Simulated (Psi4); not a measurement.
## Run report: PO2, geometry relaxation (part 1 of 2)

PO2 (phosphorus dioxide), multiplicity 2, computed with MP2/def2-TZVP, UHF (Psi4 1.11).

The geometry comes from this level: GFN2-xTB (4 decimals).

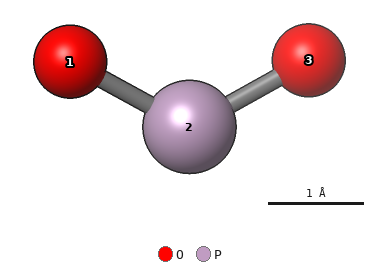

Fig. 1: The starting structure (ball-and-stick view, seen at a tilt; atoms are numbered from 1 in the order of the input).

Key numbers

```csv
quantity,value
outcome,converged
total energy,−491.136803 hartree
SCF energy,−490.532458 hartree
MP2 energy,−491.136803 hartree
correlation energy,−0.604345 hartree
basis functions,99
⟨S²⟩,0.772
hardware,"1 thread of AMD EPYC (Zen 3), 192 GiB of memory available, shared host"
wall time,27 s
peak memory,0.69 GiB
```

Input file (o2p_ase.py)
```python
import numpy as np
from ase.calculators.psi4 import Psi4
from ase.io import read
from ase.optimize import BFGS

a = read('o2p.sdf')
calc = Psi4(atoms=a, method='mp2', basis='def2-TZVP', memory='1600MB', num_threads=1, charge=0, multiplicity=2, label='psi4-calc', reference='uhf')
calc.psi4.set_options({'num_frozen_docc': 7})
a.calc = calc

opt = BFGS(a)
done = opt.run(fmax=0.05, steps=40)
print('converged:', done)
for s, p in zip(a.symbols, a.positions):
    print(f'{s:2s} {p[0]:12.6f} {p[1]:12.6f} {p[2]:12.6f}')
```

File o2p.sdf
```

     RDKit          3D

  3  2  0  0  0  0  0  0  0  0999 V2000
    0.3317    1.2263    0.3177 O   0  0  0  0  0  1  0  0  0  0  0  0
   -0.4039    0.0770   -0.2121 P   0  0  0  0  0  2  0  0  0  0  0  0
    0.0722   -1.3033   -0.1055 O   0  0  0  0  0  1  0  0  0  0  0  0
  2  1  1  0
  3  2  1  0
M  RAD  3   1   2   2   2   3   2
M  END
$$$$
```

Launch command:
```bash
python o2p_ase.py
```

The program's output
```
gradient() will perform analytic gradient computation.
    For method 'MP2', SCF Algorithm Type (re)set to DISK_DF.

   => Loading Basis Set <=

    Name: DEF2-TZVP
    Role: ORBITAL
    Keyword: BASIS

         ---------------------------------------------------------
                                   SCF
                              UHF Reference
                        1 Threads,   1525 MiB Core
         ---------------------------------------------------------

  ==> Geometry <==

    Molecular point group: c1
    Full point group: C1

    Geometry (in Angstrom), charge = 0, multiplicity = 2:

       Center              X                  Y                   Z               Mass
    ------------   -----------------  -----------------  -----------------  -----------------
         O            0.371057413795     1.302922731107     0.347696208931    15.994914619570
         P           -0.240622301359     0.045731448202    -0.126393538392    30.973761998420
         O            0.094901803310    -1.391480565027    -0.102938204940    15.994914619570

  Running in c1 symmetry.

  Rotational constants: A =      3.64005  B =      0.27959  C =      0.25965 [cm^-1]
  Rotational constants: A = 109125.85994  B =   8381.91629  C =   7784.02802 [MHz]
  Nuclear repulsion =   98.369702461666407

  Charge       = 0
  Multiplicity = 2
  Electrons    = 31
  Nalpha       = 16
  Nbeta        = 15

  ==> Algorithm <==

  SCF Algorithm Type is DISK_DF.
  DIIS enabled.
  MOM disabled.
  Fractional occupation disabled.
  Guess Type is SAD.
  Energy threshold   = 1.00e-10
  Density threshold  = 1.00e-10
  Integral threshold = 1.00e-12

  ==> Primary Basis <==

  Basis Set: DEF2-TZVP
    Blend: DEF2-TZVP
    Number of shells: 35
    Number of basis functions: 99
    Number of Cartesian functions: 114
    Spherical Harmonics?: true
    Max angular momentum: 3

   => Loading Basis Set <=

    Name: (DEF2-TZVP AUX)
    Role: JKFIT
    Keyword: DF_BASIS_SCF

  ==> Integral Setup <==

  ==> DiskDFJK: Density-Fitted J/K Matrices <==

    J tasked:                  Yes
    K tasked:                  Yes
    wK tasked:                  No
    Integrals threads:           1
    Memory [MiB]:             1144
    Algorithm:                Core
    Integral Cache:           SAVE
    Schwarz Cutoff:          1E-12
    Fitting Condition:       1E-10

   => Auxiliary Basis Set <=

  Basis Set: (DEF2-TZVP AUX)
    Blend: DEF2-UNIVERSAL-JKFIT
    Number of shells: 88
    Number of basis functions: 282
    Number of Cartesian functions: 341
    Spherical Harmonics?: true
    Max angular momentum: 4

  Minimum eigenvalue in the overlap matrix is 3.1303618408E-03.
  Reciprocal condition number of the overlap matrix is 6.9836849607E-04.
    Using symmetric orthogonalization.

  ==> Pre-Iterations <==

  SCF Guess: Superposition of Atomic Densities via on-the-fly atomic UHF (no occupation information).

   -------------------------
    Irrep   Nso     Nmo
   -------------------------
     A         99      99
   -------------------------
    Total      99      99
   -------------------------

  ==> Iterations <==

                           Total Energy        Delta E     RMS |[F,P]|

   @DF-UHF iter SAD:  -489.69455066637676   -4.89695e+02   0.00000e+00
   @DF-UHF iter   1:  -490.37058143357433   -6.76031e-01   6.39674e-03 DIIS/ADIIS
   @DF-UHF iter   2:  -490.42260940695371   -5.20280e-02   5.60420e-03 DIIS/ADIIS
   @DF-UHF iter   3:  -490.53070990483855   -1.08100e-01   4.23414e-04 DIIS/ADIIS
   @DF-UHF iter   4:  -490.53208965019553   -1.37975e-03   1.54303e-04 DIIS/ADIIS
   @DF-UHF iter   5:  -490.53237121790244   -2.81568e-04   5.66236e-05 DIIS
   @DF-UHF iter   6:  -490.53243103157894   -5.98137e-05   2.34622e-05 DIIS
   @DF-UHF iter   7:  -490.53244689025252   -1.58587e-05   1.41828e-05 DIIS
   @DF-UHF iter   8:  -490.53245427646755   -7.38622e-06   9.51131e-06 DIIS
   @DF-UHF iter   9:  -490.53245687097706   -2.59451e-06   4.54419e-06 DIIS
   @DF-UHF iter  10:  -490.53245760564170   -7.34665e-07   1.88702e-06 DIIS
   @DF-UHF iter  11:  -490.53245770500092   -9.93592e-08   1.02489e-06 DIIS
   @DF-UHF iter  12:  -490.53245773919332   -3.41924e-08   5.14232e-07 DIIS
   @DF-UHF iter  13:  -490.53245774927848   -1.00852e-08   1.97625e-07 DIIS
   @DF-UHF iter  14:  -490.53245775016359   -8.85109e-10   1.05864e-07 DIIS
   @DF-UHF iter  15:  -490.53245775031553   -1.51942e-10   2.71135e-08 DIIS
   @DF-UHF iter  16:  -490.53245775033002   -1.44951e-11   1.23731e-08 DIIS
   @DF-UHF iter  17:  -490.53245775033446   -4.43379e-12   8.25941e-09 DIIS
   @DF-UHF iter  18:  -490.53245775033963   -5.17275e-12   6.32546e-09 DIIS
   @DF-UHF iter  19:  -490.53245775034230   -2.67164e-12   3.32988e-09 DIIS
   @DF-UHF iter  20:  -490.53245775034242   -1.13687e-13   1.19580e-09 DIIS
   @DF-UHF iter  21:  -490.53245775034327   -8.52651e-13   8.19373e-10 DIIS
   @DF-UHF iter  22:  -490.53245775034247    7.95808e-13   2.72028e-10 DIIS
   @DF-UHF iter  23:  -490.53245775034344   -9.66338e-13   1.02265e-10 DIIS
   @DF-UHF iter  24:  -490.53245775034333    1.13687e-13   5.68612e-11 DIIS
  Energy and wave function converged.

  ==> Post-Iterations <==

   @Spin Contamination Metric:   2.188904344E-02
   @S^2 Expected:                7.500000000E-01
   @S^2 Observed:                7.718890434E-01
   @S   Expected:                5.000000000E-01
   @S   Observed:                5.000000000E-01

    Orbital Energies [Eh]
    ---------------------

    Alpha Occupied:

       1A    -80.096649     2A    -20.618804     3A    -20.618783
       4A     -7.630271     5A     -5.528690     6A     -5.524421
       7A     -5.520631     8A     -1.423999     9A     -1.375594
      10A     -0.792569    11A     -0.676082    12A     -0.640629
      13A     -0.609423    14A     -0.549007    15A     -0.528353
      16A     -0.477289

    Alpha Virtual:

      17A      0.033657    18A      0.144249    19A      0.193161
      20A      0.299363    21A      0.313124    22A      0.362365
      23A      0.415422    24A      0.440635    25A      0.442753
      26A      0.559644    27A      0.561660    28A      0.590977
      29A      0.610418    30A      0.663913    31A      0.664976
      32A      0.702568    33A      0.863626    34A      0.874570
      35A      0.992420    36A      1.027892    37A      1.360585
      38A      1.374171    39A      1.405814    40A      1.417468
      41A      1.430399    42A      1.436252    43A      1.520964
      44A      1.542075    45A      1.560967    46A      1.569311
      47A      1.656747    48A      1.672403    49A      1.708521
      50A      1.822529    51A      1.929188    52A      1.931836
      53A      1.970617    54A      2.129419    55A      2.246702
      56A      2.327384    57A      2.394803    58A      2.450563
      59A      2.505599    60A      2.515256    61A      2.631456
      62A      3.063089    63A      3.101108    64A      3.219885
      65A      3.246231    66A      3.252759    67A      3.475184
      68A      3.810857    69A      4.357741    70A      5.536284
      71A      5.538360    72A      5.538570    73A      5.541246
      74A      5.585875    75A      5.586708    76A      5.597784
      77A      5.675359    78A      5.697037    79A      5.763773
      80A      5.790952    81A      5.934769    82A      6.013360
      83A      6.018743    84A      6.743905    85A      6.753769
      86A      6.781547    87A      6.792646    88A      7.089085
      89A      7.111794    90A      7.130383    91A      7.306481
      92A      7.314816    93A      7.370740    94A      7.803544
      95A      7.935901    96A      8.877756    97A     16.156393
      98A     44.861180    99A     45.018225

    Beta Occupied:

       1A    -80.091820     2A    -20.606946     3A    -20.606918
       4A     -7.622618     5A     -5.520225     6A     -5.519441
       7A     -5.512201     8A     -1.384001     9A     -1.332614
      10A     -0.727897    11A     -0.603195    12A     -0.600612
      13A     -0.587537    14A     -0.526769    15A     -0.511399

    Beta Virtual:

      16A     -0.032277    17A      0.075178    18A      0.164392
      19A      0.211976    20A      0.323792    21A      0.343421
      22A      0.380899    23A      0.443522    24A      0.462878
      25A      0.483684    26A      0.564237    27A      0.565329
      28A      0.593088    29A      0.613777    30A      0.674242
      31A      0.682710    32A      0.706600    33A      0.873964
      34A      0.890035    35A      1.026417    36A      1.039915
      37A      1.362020    38A      1.402603    39A      1.411179
      40A      1.435043    41A      1.447584    42A      1.462595
      43A      1.538734    44A      1.548512    45A      1.564757
      46A      1.583602    47A      1.682141    48A      1.698291
      49A      1.726765    50A      1.834546    51A      1.944501
      52A      1.948810    53A      1.974608    54A      2.135150
      55A      2.255214    56A      2.352609    57A      2.401074
      58A      2.469247    59A      2.523719    60A      2.526266
      61A      2.656497    62A      3.079349    63A      3.104390
      64A      3.224170    65A      3.259291    66A      3.268747
      67A      3.488659    68A      3.829687    69A      4.375810
      70A      5.541482    71A      5.541682    72A      5.546262
      73A      5.550387    74A      5.587054    75A      5.600141
      76A      5.601171    77A      5.686991    78A      5.716023
      79A      5.772454    80A      5.808284    81A      5.955324
      82A      6.029739    83A      6.037099    84A      6.758214
      85A      6.764954    86A      6.795426    87A      6.802067
      88A      7.113241    89A      7.125678    90A      7.147133
      91A      7.326509    92A      7.335601    93A      7.394056
      94A      7.808538    95A      7.953413    96A      8.879333
      97A     16.166027    98A     44.867387    99A     45.024299

    Final Occupation by Irrep:
              A
    DOCC [    15 ]
    SOCC [     1 ]
    NA   [    16 ]
    NB   [    15 ]

  @DF-UHF Final Energy:  -490.53245775034333

   => Energetics <=

    Nuclear Repulsion Energy =             98.3697024616664066
    One-Electron Energy =                -873.4389326009059005
    Two-Electron Energy =                 284.5367723888961677
    Total Energy =                       -490.5324577503433261

  UHF NO Occupations:
  HONO-2 :   14  A 1.9960063
  HONO-1 :   15  A 1.9941718
  HONO-0 :   16  A 1.0000000
  LUNO+0 :   17  A 0.0058282
  LUNO+1 :   18  A 0.0039937
  LUNO+2 :   19  A 0.0008194
  LUNO+3 :   20  A 0.0001132

Computation Completed

Properties will be evaluated at   0.000000,   0.000000,   0.000000 [a0]

Properties computed using the SCF density matrix

 Multipole Moments:

 ------------------------------------------------------------------------------------
     Multipole            Electronic (a.u.)      Nuclear  (a.u.)        Total (a.u.)
 ------------------------------------------------------------------------------------

 L = 1.  Multiply by 2.5417464519 to convert [e a0] to [Debye]
 Dipole X            :         -0.8726498            0.2236287           -0.6490211
 Dipole Y            :          0.1656705           -0.0425017            0.1231687
 Dipole Z            :         -0.4584036            0.1174672           -0.3409364
 Magnitude           :                                                    0.7433953

 ------------------------------------------------------------------------------------

	total time  =          1 seconds =       0.02 minutes
  Constructing Basis Sets for DFOCC...

   => Loading Basis Set <=

    Name: (DEF2-TZVP AUX)
    Role: JKFIT
    Keyword: DF_BASIS_SCF

   => Loading Basis Set <=

    Name: (DEF2-TZVP AUX)
    Role: RIFIT
    Keyword: DF_BASIS_CC
```
